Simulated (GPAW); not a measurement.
**Mo2NO2 MXene monolayer: simulated STM images**

Wanted: filled- and empty-state images of Mo2NO2 MXene monolayer, with its work function.

Main program and level: GPAW 26.7.0; GPAW, PAW setups; layer in a repeated cell with vacuum, relaxation of atoms and in-plane cell, in the first sound run; inputs show where later runs differ.

### 1. The structure

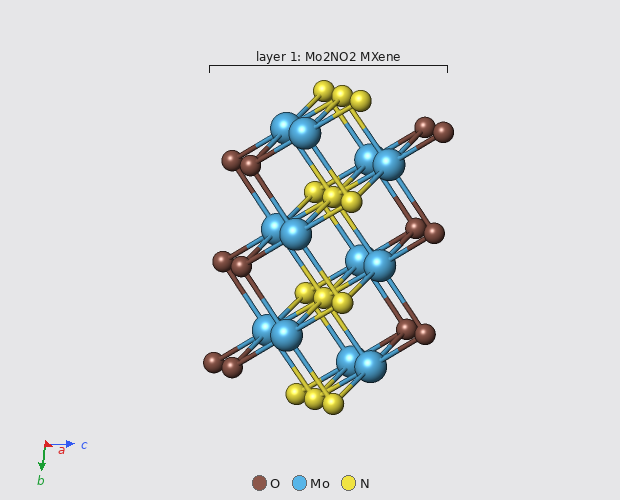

The cell as given, from the side, with the c axis across the page (oxygen brown, molybdenum blue, nitrogen yellow). 2×3×1 cells are drawn. Some periodic images of atoms are drawn too.

The cell holds 5 atoms: 2 O, 2 Mo and 1 N. Cell: a = 2.953 Å, b = 2.953 Å, c = 20.592 Å, α = 90.0°, β = 90.0°, γ = 120.0°. Vacuum lies along c.

### 2. Relaxing the atoms

The atoms are relaxed first, since the surface dipole, and with it the work function, follows the positions of the outer layers.

Input file run.py:

```python
import json
import numpy as np
from ase import Atoms
from ase.filters import FrechetCellFilter
from ase.optimize import BFGS
from gpaw import GPAW, PW

slab = Atoms(
    ['O', 'Mo', 'N', 'Mo', 'O'],
    positions=[
        [-0.00000, 1.70505, 8.00000],
        [1.47662, 0.85253, 9.13089],
        [0.00000, 0.00000, 10.29616],
        [-0.00000, 1.70505, 11.46143],
        [1.47662, 0.85253, 12.59232]],
    cell=[[2.95324, 0.0, 0.0], [-1.47662, 2.55758, 0.0], [0.0, 0.0, 20.5923]],
    pbc=[True, True, True])

slab.calc = GPAW(mode=PW(600), xc='PBE', kpts={'size': (12, 12, 1), 'gamma': True},
                 occupations={'name': 'fermi-dirac', 'width': 0.05}, nbands='160%',
                 convergence={'density': 1e-05}, maxiter=200,
                 symmetry={'tolerance': 1e-3}, txt='slab.txt')
result = {}
# The in-plane cell is free; stress needs a cell that repeats along all three vectors
path = []
opt = BFGS(FrechetCellFilter(slab, mask=[1, 1, 0, 0, 0, 1]), maxstep=0.2)
opt.attach(lambda: path.append((slab.get_potential_energy(), slab.positions.tolist(), slab.get_forces().tolist())))
result['relaxed'] = bool(opt.run(fmax=0.02, steps=45))
result['path'] = path
result['cell'] = slab.cell.tolist()
print('in-plane lattice', slab.cell.cellpar().round(4)[[0, 1, 5]])
energy = slab.get_potential_energy()
fermi = slab.calc.get_fermi_level()
v = slab.calc.get_electrostatic_potential().mean((0, 1)) - fermi
n = slab.calc.get_pseudo_density().mean((0, 1))
L = slab.cell[2, 2]
z = np.arange(len(v)) * L / len(v)
low, high = slab.positions[:, 2].min(), slab.positions[:, 2].max()
below, above = np.interp([low - 5.8, high + 5.8], z, v)
slopes = [np.interp(x, z, np.gradient(v, z)) for x in (low - 5.8, high + 5.8)]
eps = np.array([[slab.calc.get_eigenvalues(k, s) for k in range(len(slab.calc.get_ibz_k_points()))]
                for s in range(slab.calc.get_number_of_spins())]) - fermi
top, bottom = eps[eps < 0].max(), eps[eps > 0].min()
dipole = slab.get_dipole_moment()[2]
print(f'energy {energy:.4f} eV, Fermi level {fermi:.4f} eV, dipole {dipole:.5f} e A')
print(f'potential 5.8 A off the faces, from the Fermi level: lower {below:.4f} eV, upper {above:.4f} eV')
print(f'slope of the potential there: lower {slopes[0]:.5f}, upper {slopes[1]:.5f} eV/A')
print(f'nearest levels on the mesh: {top:.4f} and {bottom:.4f} eV')
print('magnetic moment', round(slab.get_magnetic_moment(), 3))
result.update(energy=energy, fermi=fermi, dipole=dipole, below=below, above=above, slopes=slopes, edges=[top, bottom],
              z=z.tolist(), v=v.tolist(), n=n.tolist(), positions=slab.positions.tolist(),
              forces=slab.get_forces(apply_constraint=False).tolist(), moments=slab.get_magnetic_moments().tolist())
json.dump(result, open('result.json', 'w'))
```

Run with:

```console
OMP_NUM_THREADS=1 OPENBLAS_NUM_THREADS=1 python run.py
```

What it wrote:

```text
Step          Energy          fmax
BFGS:    0      -45.582986        1.193368
BFGS:    1      -45.659789        0.929012
BFGS:    2      -45.792537        0.356084
BFGS:    3      -45.809526        0.222183
BFGS:    4      -45.814629        0.094592
BFGS:    5      -45.814463        0.069609
BFGS:    6      -45.812858        0.121962
BFGS:    7      -45.805816        0.365577
BFGS:    8      -45.733649        2.915582
BFGS:    9      -45.612151        3.460834
BFGS:   10      -45.826158        2.428586
BFGS:   11      -45.943986        0.988262
BFGS:   12      -45.975113        0.493645
BFGS:   13      -45.948287        0.309417
BFGS:   14      -45.979772        0.082929
BFGS:   15      -45.974385        0.010835
in-plane lattice [  2.8135   2.8135 120.    ]
energy -45.9609 eV, Fermi level -0.4143 eV, dipole 0.00033 e A
potential 5.8 A off the faces, from the Fermi level: lower 7.0040 eV, upper 7.0025 eV
slope of the potential there: lower 0.00008, upper 0.00072 eV/A
nearest levels on the mesh: -0.0179 and 0.0070 eV
magnetic moment 0.0
```

It took 22 min on 1 thread of Arm Neoverse V1, shared host; peak memory 0.41 GiB.

This run has no spin polarisation, although Mo can carry a moment.

This step gave:

| Item | Value |
| --- | --- |
| dipole along the normal | 3.29e-4 e·Å |
| levels nearest the Fermi level on the mesh | -0.01787, 0.007029 eV from the Fermi level |

The electrostatic potential energy of an electron (without an applied field's), less the Fermi level, planar mean oscillates, so the rows of the table below give means over windows of 1.8 Å about each position, cut where the curve ends. Its maxima inside the range that stand out by 2 % of the span (Å: eV): 8.0: -8.67, 9.8: -5.96, 10.8: -5.96, 12.6: -8.68. Its minima: 7.6: -12.4, 8.8: -30.5, 10.3: -14.8, 11.8: -30.5, 13.0: -12.4.

Table of electrostatic potential energy of an electron (without an applied field's), less the Fermi level, planar mean by z; means over each step:

```
z (Å)  electrostatic potential energy of an electron (without an applied field's), less the Fermi level, planar mean (eV)
 0.90                                                                                                                7.00
 2.70                                                                                                                7.00
 4.50                                                                                                                7.00
 6.30                                                                                                                6.02
 8.10                                                                                                               -15.4
 9.90                                                                                                               -12.0
11.70                                                                                                               -18.2
13.50                                                                                                              -0.770
15.30                                                                                                                6.98
17.10                                                                                                                7.00
18.90                                                                                                                7.00
```

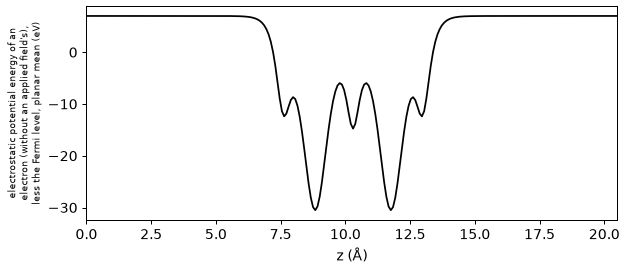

Electrostatic potential energy of an electron (without an applied field's), less the Fermi level, planar mean, plotted against z.

The pseudo valence density, planar mean oscillates, so the rows of the table below give means over windows of 2 Å about each position, cut where the curve ends. Its maxima inside the range that stand out by 2 % of the span (Å: e/Å³): 7.6: 1.06, 8.8: 1.98, 10.3: 0.813, 11.8: 1.98, 13.0: 1.06. Its minima: 8.1: 0.767, 9.6: 0.539, 11.0: 0.539, 12.5: 0.767.

Pseudo valence density, planar mean against z; means over each step:

```
z (Å)  pseudo valence density, planar mean (e/Å³)
    4                                      2.1e-5
    6                                      0.0362
    8                                        1.07
   10                                       0.775
   12                                        1.16
   14                                       0.242
   16                                      1.7e-4
```

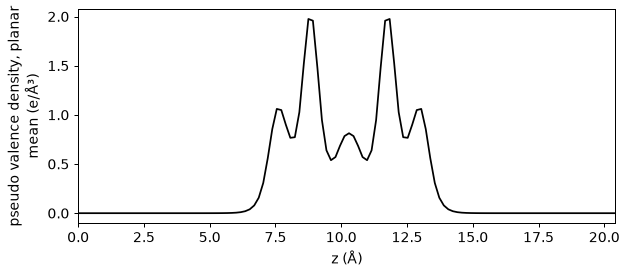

Pseudo valence density, planar mean, plotted against z.

The relaxation lowered the energy of the cell by 0.394 eV (energies extrapolated to zero smearing; the optimiser's log prints free energies). The largest force left on a free atom is 0.011 eV/Å.

### 3. Plane waves, PBE

With the geometry fixed, the planar mean of the potential gives the vacuum level on each side.

This step: GPAW, PAW setups; slab in vacuum (GPAW 26.7.0).

The cell differs from the one that the last finished run ended in (c 20.592 → 21.392 Å).

Input file run.py:

```python
import json
import numpy as np
from ase import Atoms
from ase.dft.stm import STM
from gpaw import GPAW, PW

slab = Atoms(
    ['O', 'Mo', 'N', 'Mo', 'O'],
    positions=[
        [-0.00000, 1.62434, 8.00000],
        [1.40673, 0.81218, 9.23244],
        [0.00000, 0.00000, 10.69614],
        [-0.00000, 1.62434, 12.15984],
        [1.40673, 0.81218, 13.39228]],
    cell=[[2.81345, -0.0, 0.0], [-1.40673, 2.43652, 0.0], [0.0, 0.0, 21.3923]],
    pbc=[True, True, False])

slab.calc = GPAW(mode=PW(500), xc='PBE', kpts={'size': (12, 12, 1), 'gamma': True},
                 occupations={'name': 'fermi-dirac', 'width': 0.05}, nbands='160%',
                 convergence={'density': 1e-05}, maxiter=200,
                 poissonsolver={'dipolelayer': 'xy'},
                 symmetry={'tolerance': 1e-3}, txt='slab.txt')
result = {}
energy = slab.get_potential_energy()
fermi = slab.calc.get_fermi_level()
v = slab.calc.get_electrostatic_potential().mean((0, 1)) - fermi
n = slab.calc.get_pseudo_density().mean((0, 1))
L = slab.cell[2, 2]
z = np.arange(len(v)) * L / len(v)
low, high = slab.positions[:, 2].min(), slab.positions[:, 2].max()
below, above = np.interp([low - 5.8, high + 5.8], z, v)
slopes = [np.interp(x, z, np.gradient(v, z)) for x in (low - 5.8, high + 5.8)]
eps = np.array([[slab.calc.get_eigenvalues(k, s) for k in range(len(slab.calc.get_ibz_k_points()))]
                for s in range(slab.calc.get_number_of_spins())]) - fermi
top, bottom = eps[eps < 0].max(), eps[eps > 0].min()
dipole = slab.get_dipole_moment()[2]
print(f'energy {energy:.4f} eV, Fermi level {fermi:.4f} eV, dipole {dipole:.5f} e A')
print(f'potential 5.8 A off the faces, from the Fermi level: lower {below:.4f} eV, upper {above:.4f} eV')
print(f'slope of the potential there: lower {slopes[0]:.5f}, upper {slopes[1]:.5f} eV/A')
print(f'nearest levels on the mesh: {top:.4f} and {bottom:.4f} eV')
print('magnetic moment', round(slab.get_magnetic_moment(), 3))
result.update(energy=energy, fermi=fermi, dipole=dipole, below=below, above=above, slopes=slopes, edges=[top, bottom],
              z=z.tolist(), v=v.tolist(), n=n.tolist(), positions=slab.positions.tolist(),
              forces=slab.get_forces(apply_constraint=False).tolist(), moments=slab.get_magnetic_moments().tolist())

# Images need the states of the whole zone, up to time reversal
slab.calc = slab.calc.fixed_density(symmetry={'point_group': False}, txt='states.txt', nbands='250%',
                                    convergence={'bands': 'CBM+1.3'})
stm = STM(slab)
result['stm'] = []
for bias in [-1.0, 1.0]:
    height = high + 3.0
    current = stm.get_averaged_current(bias, height)
    x, y, h = stm.scan(bias, current)
    i, f = divmod(height / L * stm.ldos.shape[2], 1)
    I = abs((1 - f) * stm.ldos[:, :, int(i)] + f * stm.ldos[:, :, int(i) + 1])
    print(f'bias {bias} V: mean current at 3.0 A {current:.4e}, corrugation {np.ptp(h):.4f} A')
    result['stm'].append(dict(bias=bias, current=current, h=(h - high).tolist(), I=I.tolist()))
json.dump(result, open('result.json', 'w'))
```

What it wrote:

```text
energy -44.8554 eV, Fermi level -0.6469 eV, dipole -0.00033 e A
potential 5.8 A off the faces, from the Fermi level: lower 6.9886 eV, upper 6.9968 eV
slope of the potential there: lower 0.00084, upper -0.00084 eV/A
nearest levels on the mesh: -0.0191 and 0.0079 eV
magnetic moment 0.0
bias -1.0 V: mean current at 3.0 A 7.6422e-06, corrugation 0.1777 A
bias 1.0 V: mean current at 3.0 A 5.1978e-06, corrugation 0.3168 A
```

Elapsed: 4 min, on 1 thread; peak memory 0.59 GiB.

This step gave:

| Item | Value |
| --- | --- |
| dipole along the normal | -3.32e-4 e·Å |
| levels nearest the Fermi level on the mesh | -0.01912, 0.007873 eV from the Fermi level |
| upper work function | 6.997 eV |
| lower work function | 6.989 eV |
| corrugation -1 | 0.1777 Å |
| corrugation 1 | 0.3168 Å |

The electrostatic potential energy of an electron (without an applied field's), less the Fermi level, planar mean oscillates, so the rows of the table below give means over windows of 1.81 Å about each position, cut where the curve ends. Its maxima inside the range that stand out by 2 % of the span (Å: eV): 8.4: -8.70, 10.2: -6.01, 11.2: -6.01, 13.0: -8.69. Its minima: 8.0: -12.4, 9.3: -30.4, 10.7: -14.8, 12.1: -30.4, 13.4: -12.4.

The electrostatic potential energy of an electron (without an applied field's), less the Fermi level, planar mean by z; means over each step:

```
z (Å)  electrostatic potential energy of an electron (without an applied field's), less the Fermi level, planar mean (eV)
 0.91                                                                                                                6.99
 2.71                                                                                                                6.99
 4.52                                                                                                                6.99
 6.33                                                                                                                6.74
 8.14                                                                                                               -9.01
 9.95                                                                                                               -16.1
11.76                                                                                                               -17.6
13.57                                                                                                               -4.00
15.38                                                                                                                6.92
17.20                                                                                                                6.99
19.00                                                                                                                7.00
20.81                                                                                                                7.00
```

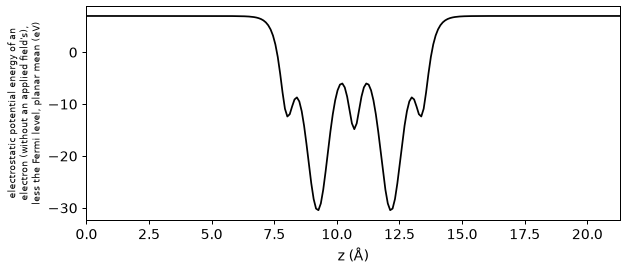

Electrostatic potential energy of an electron (without an applied field's), less the Fermi level, planar mean, plotted against z.

The pseudo valence density, planar mean oscillates, so the rows of the table below give means over windows of 2 Å about each position, cut where the curve ends. Its maxima inside the range that stand out by 2 % of the span (Å: e/Å³): 8.0: 1.08, 9.2: 2.00, 10.7: 0.808, 12.2: 2.00, 13.4: 1.08. Its minima: 8.6: 0.751, 10.1: 0.548, 11.3: 0.548, 12.8: 0.751.

Pseudo valence density, planar mean against z; means over each step:

```
z (Å)  pseudo valence density, planar mean (e/Å³)
    4                                      7.3e-6
    6                                     0.00767
    8                                       0.730
   10                                        1.02
   12                                        1.09
   14                                       0.435
   16                                      7.5e-4
   18                                      2.2e-6
```

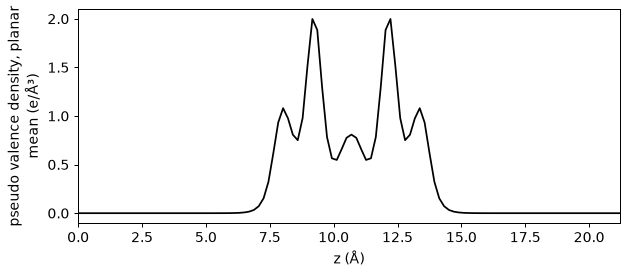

Pseudo valence density, planar mean, plotted against z.

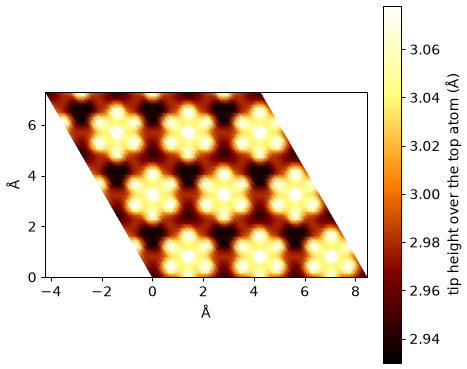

Tip height over the top atom over a1 and a2. Sample bias -1 V, constant current at the mean current 3.0 Å over the top atom. The cell is repeated, with its origin at the lower left corner.

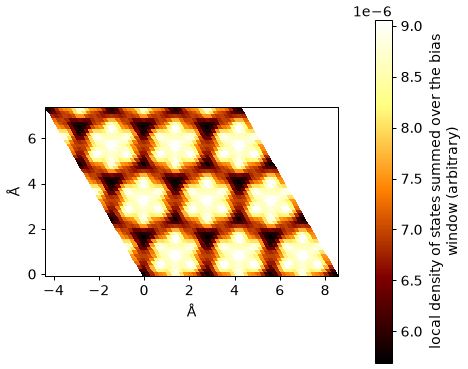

Local density of states summed over the bias window over a1 and a2. Sample bias -1 V, constant height 3.0 Å over the top atom. The cell is repeated, with its origin at the lower left corner.

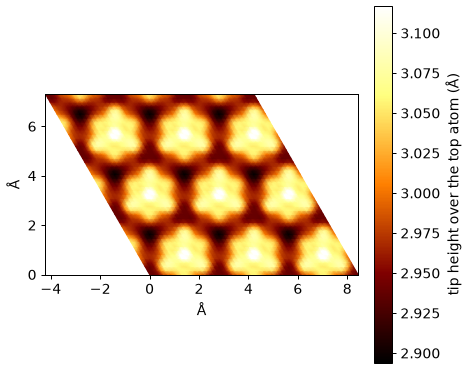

Tip height over the top atom over a1 and a2. Sample bias 1 V, constant current at the mean current 3.0 Å over the top atom. The cell is repeated, with its origin at the lower left corner.

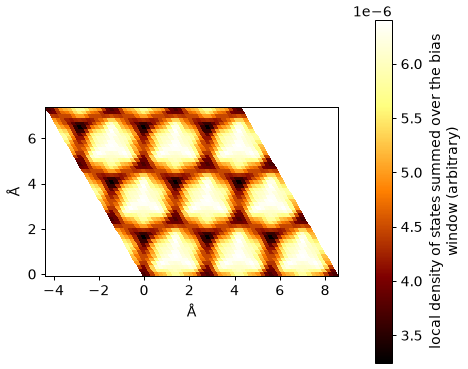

Local density of states summed over the bias window over a1 and a2. Sample bias 1 V, constant height 3.0 Å over the top atom. The cell is repeated, with its origin at the lower left corner.

The potential is flat to 8.4e-4 eV/Å where it is read, so the vacuum is wide enough.

### 4. Outcome

* work function, upper and lower face: 6.997 and 6.989 eV
* dipole along the normal: -3.3e-4 e Å
* corrugation at -1 V: 0.178 Å as printed, 0.14 Å or less without short-wave noise
* corrugation at 1 V: 0.317 Å as printed, 0.20 Å or less without short-wave noise

What this shows: At -1 V and 1 V GPAW's map carries short-wave noise, which can't be real at this height: without waves under 1.5 Å it spans 0.14 Å against 0.18 Å printed and 0.20 Å against 0.32 Å printed. The reading below uses the filtered value, which may still be too high. The corrugation at constant current is largest at 1 V, where the tip height varies by 0.20 Å over the cell. Negative sample bias images filled states, positive bias empty ones. The images are of Tersoff-Hamann type: an s-wave tip, no tip-sample forces, heights closer than in a microscope. The starting lattice was a guess from atomic radii; the relaxation moved it by -5 %. The small printed dipole stands for a step of 8.8 meV from the lower to the upper face, and the probes find 8.2 meV; values this small are near the numerical noise of both. The cell holds an odd number of electrons, so without spin polarisation it must come out metallic and without a moment, whatever its true state. The layer's cell and atoms come from the relaxation; spin-orbit coupling and temperature are left out.

[Logs are printed without paths, hosts, clocks, repeated set-up lines and the standing remarks that a program may print on its own settings, such as how far it seeks lower states.]

[Hosts, paths, dates, database ids (printed as entryN), source tags and the programs' standing remarks are cut or masked in the printed files.]
